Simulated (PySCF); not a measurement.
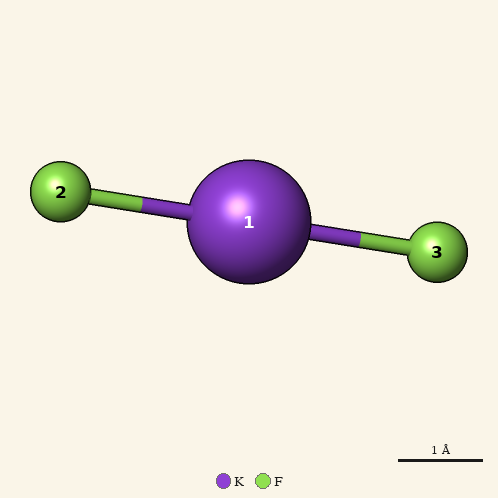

The species has charge −1 and is a spin singlet. The computed structure is the end point of a PBE0/def2-TZVPD optimisation.

Give the bond lengths.

| bond | length (Å) |
| --- | --- |
| K1–F2 | 2.384 |
| K1–F3 | 2.384 |

The calculation behind this (3 atoms in its input) took 7.5 s of wall time on 4 threads (processor not recorded).
